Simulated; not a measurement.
**CH7BClNO: geometry relaxation (part 1 of 2)**

CH7BClNO, computed with RHF/6-31G*.

The input holds or restrains some coordinates. It belongs to a series of runs on one base structure; here: pulled along the bonds that form and break, towards end B. Figures and captions count atoms from 1; the log counts them from 0 in places.

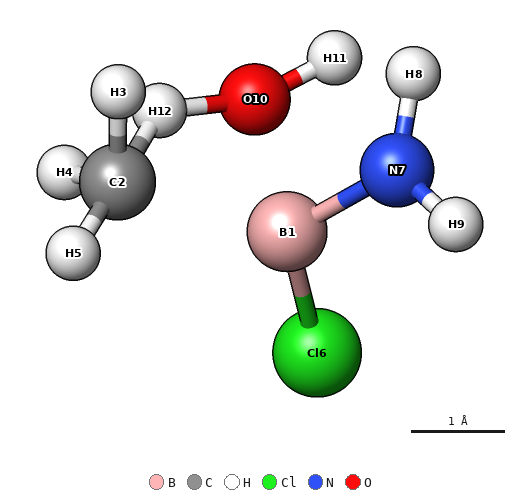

**Figure 1.** The starting structure (ball-and-stick view, seen at a tilt; atoms are numbered from 1 in the order of the input).

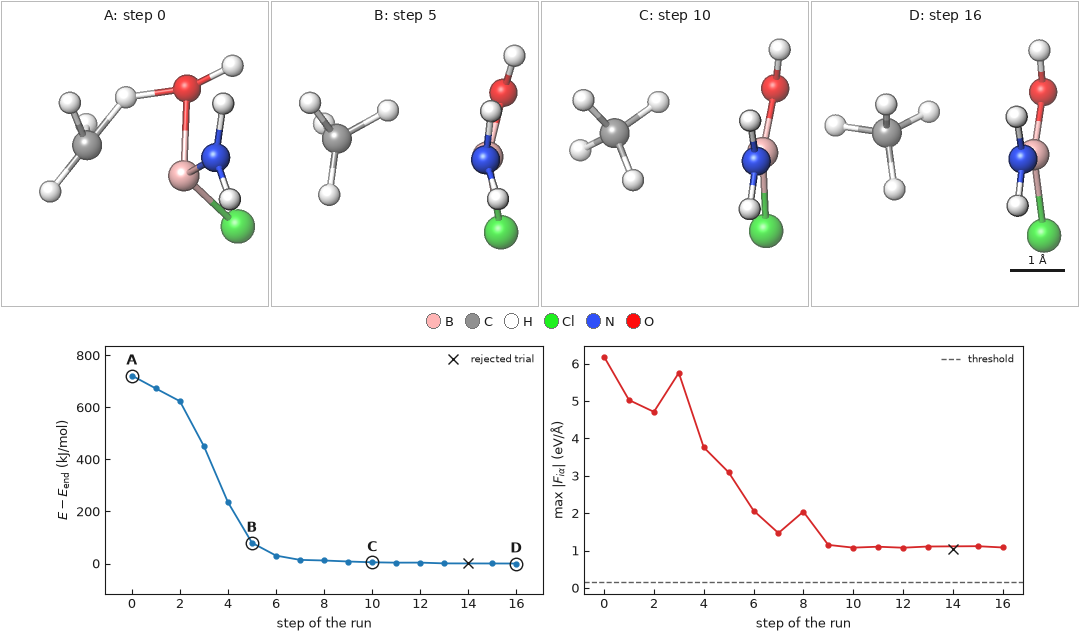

**Figure 2.** Frames of the restrained relaxation (ball-and-stick view, seen at a tilt) above the curves, on which the letters mark them (the first geometry is step 0 here and step 1 in the log).

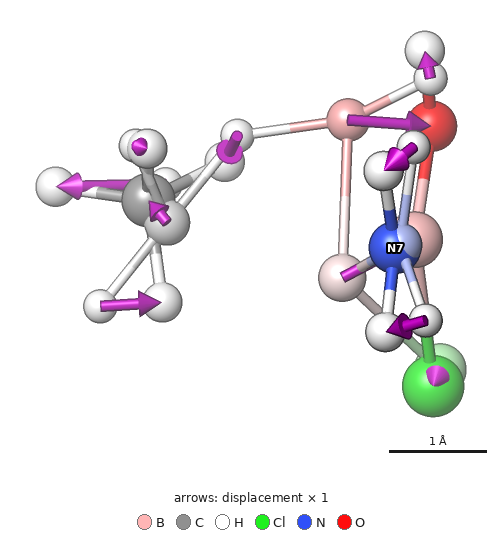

**Figure 3.** Start (faint) and end (solid) with the displacements as pink arrows, at true length (ball-and-stick view, seen at a tilt). The two geometries are laid on each other by the best rigid fit. Over 16 geometry steps the energy falls by 722.3 kJ/mol. The largest force component goes from 6.2 to 1.1 eV/Å. The line search rejected the trial step at point 14 (counted from 0) and went back. The atom that moves furthest after the best rigid fit is H4 (1.22 Å). Largest moves by element: H 1.22 Å, O 0.89 Å, B 0.84 Å, Cl 0.34 Å, C 0.32 Å, N 0.07 Å. Distances before and after: O10–H12 1.161 → 2.218 Å, B1–O10 1.710 → 1.378 Å, B1–N7 1.550 → 1.397 Å, C2–H12 1.168 → 1.092 Å. Bonds break: O10–H12 (1.16 → 2.22 Å). Among the angles that change: H5–C2–H12 175.1° → 111.0°, H4–C2–H12 65.9° → 109.0°, H3–C2–H12 74.3° → 110.1°. (Atoms are counted from 1 in the order of the input.)

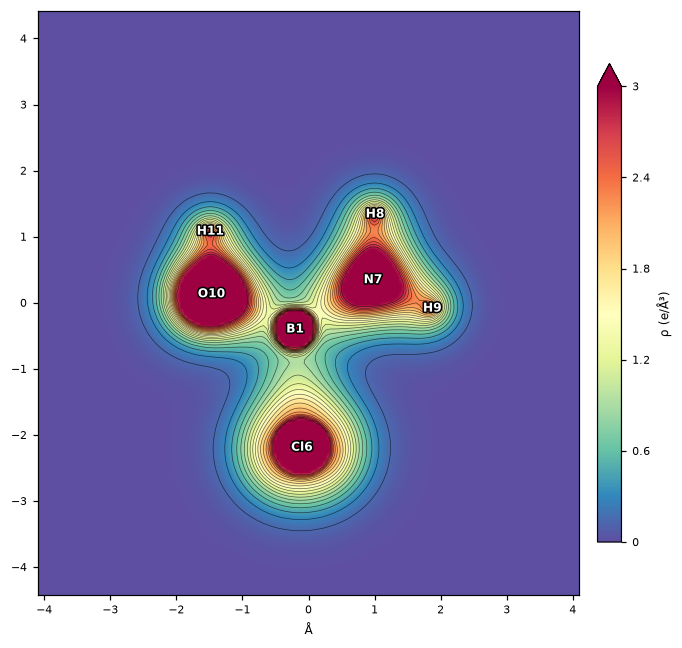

**Figure 4.** Total electron density on the plane of atoms B1, O10 and H11. The section cuts through B, Cl, N, H and O sites. B–N (1.40 Å): ρ is about 2 e/Å³ halfway. B–Cl (1.79 Å): ρ is about 1.3 e/Å³ halfway. N–H (1.00 Å): ρ at the midpoint is about 2.9 e/Å³, with its minimum of 2.3 e/Å³ about 0.8 Å from N.

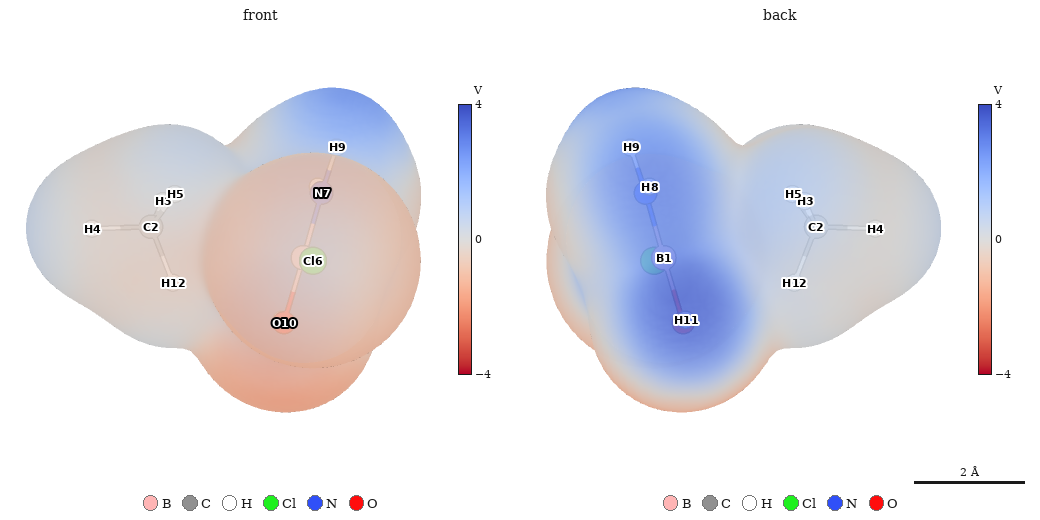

**Figure 5.** The molecular electrostatic potential painted on the density surface at 0.002 e/bohr³, seen at a tilt and from behind; red is negative and blue positive. A positive charge is drawn to the negative regions and a negative charge to the positive ones.

The input that produced these results follows, with the program's output.

## Input
```yaml
crystal:
  periodic: [false, false, false]
  atoms:
    - { symbol: B, position_ang: [0.0, 0.0, 0.0] }
    - { symbol: C, position_ang: [0.0, 0.0, 1.95] }
    - { symbol: H, position_ang: [-0.9996, -0.3092, 2.3205] }
    - { symbol: H, position_ang: [0.7676, -0.7111, 2.3205] }
    - { symbol: H, position_ang: [0.232, 1.0203, 2.3205] }
    - { symbol: Cl, position_ang: [1.6108, 0.0, -0.93] }
    - { symbol: "N", position_ang: [-1.3423, 0.0, -0.775] }
    - { symbol: H, position_ang: [-2.0112, -0.8164, -0.6764] }
    - { symbol: H, position_ang: [-1.5914, 0.8164, -1.4036] }
    - { symbol: O, position_ang: [-0.219, -1.6079, 0.5392] }
    - { symbol: H, position_ang: [-0.6224, -2.1606, -0.2037] }
    - { symbol: H, position_ang: [-0.1495, -1.0979, 1.5797] }
basis:
  gaussian: { orbitals: "6-31G*" }
hamiltonian:
  xc: hf
relax:
  f_tol: 0.15
  max_steps: 25
  restrain:
    - { distance: [0, 9], at: 1.41, k: 30.0 }
    - { distance: [11, 1], at: 1.11, k: 30.0 }
    - { distance: [0, 1], at: 2.8, k: 30.0 }
    - { distance: [11, 9], at: 2.21, k: 30.0 }
output:
  orbitals: {}
```

Command:
```bash
dft run input.yaml --threads 1 --pin off --max-ram 2048MiB --backend cpu --events-out ev --progress --plain --runs-dir out
```

## Log
```
The last accepted step is kept in [file] (removed where the run ends without a failure and the disk answers)
Engine: dft, aarch64-unknown-linux-gnu
Functional definition: HF
  exchange = exact_x
  correlation = 0
1055 factors; integrals over basis functions are off by at most 4.4e-4 eV
mean field evaluation 1: about -17826.9693 eV, gradient 4.1e1 eV
mean field evaluation 2: about -17827.0420 eV, gradient 4.1e1 eV
mean field evaluation 4: about -17830.8637 eV, gradient 3.8e0 eV
mean field evaluation 8: about -17830.9137 eV, gradient 2.7e-4 eV
mean field -17830.91371705 eV, -655.2739928743 hartree, gradient 1.0e-5 eV, S^2 0.000000; 0 other end points of the search recorded, 0 dependent functions left out
the calculation of the forces begins
reference -17830.91371705 eV, -655.2739928743 hartree; 25, 25 occupied and 68, 68 virtual orbitals, 1055 factors
relax step   1: F+E_penalty+E_count = -17830.91371705 eV  Δ(F+E_penalty+E_count) = +0.000e0 eV  max|allowed force component| = 6.184e0 eV/Å  E_restraint = 28.74904057 eV  max|allowed force component, restraints' pulls added| = 3.531e1 eV/Å  Δτ_max = 0.0000 Å  (34 SCF iters, accepted)
  distance B 0 - O 9 = 1.7100 Å
  distance H 11 - C 1 = 1.1683 Å
  distance B 0 - C 1 = 1.9500 Å
  distance H 11 - O 9 = 1.1608 Å
these checks for a lower state are left out or cut short: starts, cluster_reference, orbital_swaps, neighbouring_geometries, increment
1055 factors; integrals over basis functions are off by at most 6.1e-4 eV
mean field evaluation 16: about -17831.4286 eV, gradient 2.1e-4 eV
mean field -17831.42865033 eV, -655.2929163233 hartree, gradient 1.4e-5 eV, S^2 0.000000; 0 other end points of the search recorded, 0 dependent functions left out
[... from here on the field's lines of each further geometry are left out, up to the last ...]
relax step   2: F+E_penalty+E_count = -17831.42865033 eV  Δ(F+E_penalty+E_count) = -5.149e-1 eV  max|allowed force component| = 5.027e0 eV/Å  E_restraint = 13.25370010 eV  max|allowed force component, restraints' pulls added| = 2.180e1 eV/Å  Δτ_max = 0.1947 Å  (38 SCF iters, accepted)
relax step   3: F+E_penalty+E_count = -17831.93450107 eV  Δ(F+E_penalty+E_count) = -5.059e-1 eV  max|allowed force component| = 4.711e0 eV/Å  E_restraint = 3.73254983 eV  max|allowed force component, restraints' pulls added| = 1.045e1 eV/Å  Δτ_max = 0.1949 Å  (37 SCF iters, accepted)
relax step   4: F+E_penalty+E_count = -17833.72847203 eV  Δ(F+E_penalty+E_count) = -1.794e0 eV  max|allowed force component| = 5.753e0 eV/Å  E_restraint = 0.54194108 eV  max|allowed force component, restraints' pulls added| = 4.195e0 eV/Å  Δτ_max = 0.1997 Å  (30 SCF iters, accepted)
relax step   5: F+E_penalty+E_count = -17835.96112971 eV  Δ(F+E_penalty+E_count) = -2.233e0 eV  max|allowed force component| = 3.763e0 eV/Å  E_restraint = 0.19812871 eV  max|allowed force component, restraints' pulls added| = 3.155e0 eV/Å  Δτ_max = 0.1948 Å  (30 SCF iters, accepted)
relax step   6: F+E_penalty+E_count = -17837.57592874 eV  Δ(F+E_penalty+E_count) = -1.615e0 eV  max|allowed force component| = 3.094e0 eV/Å  E_restraint = 0.13188890 eV  max|allowed force component, restraints' pulls added| = 3.195e0 eV/Å  Δτ_max = 0.1951 Å  (31 SCF iters, accepted)
relax step   7: F+E_penalty+E_count = -17838.08512404 eV  Δ(F+E_penalty+E_count) = -5.092e-1 eV  max|allowed force component| = 2.069e0 eV/Å  E_restraint = 0.10493123 eV  max|allowed force component, restraints' pulls added| = 1.215e0 eV/Å  Δτ_max = 0.1947 Å  (30 SCF iters, accepted)
relax step   8: F+E_penalty+E_count = -17838.25584194 eV  Δ(F+E_penalty+E_count) = -1.707e-1 eV  max|allowed force component| = 1.467e0 eV/Å  E_restraint = 0.05420426 eV  max|allowed force component, restraints' pulls added| = 3.941e-1 eV/Å  Δτ_max = 0.2000 Å  (31 SCF iters, accepted)
relax step   9: F+E_penalty+E_count = -17838.27993154 eV  Δ(F+E_penalty+E_count) = -2.409e-2 eV  max|allowed force component| = 2.041e0 eV/Å  E_restraint = 0.04093653 eV  max|allowed force component, restraints' pulls added| = 2.041e0 eV/Å  Δτ_max = 0.1949 Å  (32 SCF iters, accepted)
relax step  10: F+E_penalty+E_count = -17838.32010654 eV  Δ(F+E_penalty+E_count) = -4.017e-2 eV  max|allowed force component| = 1.151e0 eV/Å  E_restraint = 0.03326716 eV  max|allowed force component, restraints' pulls added| = 7.005e-1 eV/Å  Δτ_max = 0.1923 Å  (30 SCF iters, accepted)
relax step  11: F+E_penalty+E_count = -17838.35175961 eV  Δ(F+E_penalty+E_count) = -3.165e-2 eV  max|allowed force component| = 1.078e0 eV/Å  E_restraint = 0.03825629 eV  max|allowed force component, restraints' pulls added| = 1.635e-1 eV/Å  Δτ_max = 0.2000 Å  (31 SCF iters, accepted)
relax step  12: F+E_penalty+E_count = -17838.36621821 eV  Δ(F+E_penalty+E_count) = -1.446e-2 eV  max|allowed force component| = 1.102e0 eV/Å  E_restraint = 0.03771417 eV  max|allowed force component, restraints' pulls added| = 7.566e-2 eV/Å  Δτ_max = 0.1599 Å  (31 SCF iters, accepted)
relax step  13: F+E_penalty+E_count = -17838.36422124 eV  Δ(F+E_penalty+E_count) = +1.997e-3 eV  max|allowed force component| = 1.076e0 eV/Å  E_restraint = 0.03240996 eV  max|allowed force component, restraints' pulls added| = 6.361e-1 eV/Å  Δτ_max = 0.1860 Å  (30 SCF iters, accepted)
relax step  14: F+E_penalty+E_count = -17838.39510454 eV  Δ(F+E_penalty+E_count) = -3.088e-2 eV  max|allowed force component| = 1.107e0 eV/Å  E_restraint = 0.03365200 eV  max|allowed force component, restraints' pulls added| = 1.262e-1 eV/Å  Δτ_max = 0.1998 Å  (29 SCF iters, accepted)
relax step  15: F+E_penalty+E_count = -17838.38118443 eV  Δ(F+E_penalty+E_count) = +1.392e-2 eV  max|allowed force component| = 1.052e0 eV/Å  E_restraint = 0.03124632 eV  max|allowed force component, restraints' pulls added| = 5.844e-1 eV/Å  Δτ_max = 0.1950 Å  (31 SCF iters, rejected (line search))
relax step  16: F+E_penalty+E_count = -17838.39904895 eV  Δ(F+E_penalty+E_count) = -3.944e-3 eV  max|allowed force component| = 1.116e0 eV/Å  E_restraint = 0.03337368 eV  max|allowed force component, restraints' pulls added| = 1.994e-1 eV/Å  Δτ_max = 0.0951 Å  (30 SCF iters, accepted)
the calculation of the forces begins
reference -17838.40017442 eV, -655.5491151081 hartree; 25, 25 occupied and 68, 68 virtual orbitals, 1055 factors
relax step  17: F+E_penalty+E_count = -17838.40017442 eV  Δ(F+E_penalty+E_count) = -1.125e-3 eV  max|allowed force component| = 1.082e0 eV/Å  E_restraint = 0.03321072 eV  max|allowed force component, restraints' pulls added| = 4.796e-2 eV/Å  Δτ_max = 0.0172 Å  (25 SCF iters, accepted)
  distance B 0 - O 9 = 1.3777 Å
  distance H 11 - C 1 = 1.0921 Å
  distance B 0 - C 1 = 2.8280 Å
  distance H 11 - O 9 = 2.2180 Å
1055 factors; integrals over basis functions are off by at most 5.6e-4 eV
mean field evaluation 128: about -17834.7579 eV, gradient 4.1e1 eV
mean field -17838.40017442 eV, -655.5491151081 hartree, gradient 1.8e-5 eV, S^2 0.000000; 1 other end points of the search recorded, 0 dependent functions left out
the calculation of the forces begins
reference -17838.40017442 eV, -655.5491151081 hartree; 25, 25 occupied and 68, 68 virtual orbitals, 1055 factors
Total energy: -17838.40017442 eV, -655.5491151081 hartree
Atom 0 at    -0.096561    -0.612361    -0.578000 Å, force     0.051960    -1.081881    -0.550433 eV/Å
Atom 1 at    -0.002361    -0.185112     2.215938 Å, force     0.226256    -0.296393     0.635622 eV/Å
Atom 2 at    -1.082266    -0.269233     2.178084 Å, force     0.011428    -0.000724    -0.001678 eV/Å
Atom 3 at     0.305985    -0.151601     3.256568 Å, force    -0.005398     0.002602    -0.013726 eV/Å
Atom 4 at     0.305601     0.733074     1.736494 Å, force     0.010916    -0.001368    -0.010840 eV/Å
Atom 5 at     1.415378     0.245941    -0.995953 Å, force    -0.001747     0.001807    -0.015639 eV/Å
Atom 6 at    -1.312943     0.062599    -0.711421 Å, force     0.006951     0.035501    -0.017990 eV/Å
Atom 7 at    -2.198131    -0.340649    -0.499073 Å, force     0.008567    -0.001859    -0.001860 eV/Å
Atom 8 at    -1.359274     1.021658    -0.973514 Å, force    -0.000444    -0.028008     0.003962 eV/Å
Atom 9 at     0.032858    -1.944061    -0.249614 Å, force    -0.158161     0.847656    -0.474965 eV/Å
Atom 10 at    -0.791467    -2.375612    -0.073474 Å, force     0.016066    -0.000888    -0.003569 eV/Å
Atom 11 at     0.458180    -1.051045     1.735665 Å, force    -0.166394     0.523555     0.451117 eV/Å
Dipole moment:    -0.884960    -0.024649     0.110240 e Å
```

## Trajectory as extended XYZ (Å, eV, eV/Å), 17 frames, from step=1 to step=17
```
12
Properties=species:S:1:pos:R:3:forces:R:3 step=1 energy=-17830.91372
B     0.0000    0.0000    0.0000   -2.9303  -4.8469   1.2553
C     0.0000    0.0000    1.9500    0.7335   6.1838   0.6171
H    -0.9996   -0.3092    2.3205    0.4923   0.9228   0.1286
H     0.7676   -0.7111    2.3205    0.1045   1.0330   0.5022
H     0.2320    1.0203    2.3205   -0.1033  -1.2740   0.1265
Cl    1.6108    0.0000   -0.9300   -0.9057   0.9193   0.8102
N    -1.3423    0.0000   -0.7750    0.9286   1.8592  -0.1437
H    -2.0112   -0.8164   -0.6764    1.5120   2.7585  -0.2735
H    -1.5914    0.8164   -1.4036    0.1387  -2.4547   1.4695
O    -0.2190   -1.6079    0.5392    0.1108  -1.8930  -4.2620
H    -0.6224   -2.1606   -0.2037    0.9758   0.8282   2.7309
H    -0.1495   -1.0979    1.5797   -1.0570  -4.0363  -2.9611
```

Time and hardware: the run behind this (12 atoms in its input) took 56 s of wall time on one thread of Arm Neoverse V1, with a peak memory of 0.18 GiB. The host was shared, so the time is rough. The program was a development build.
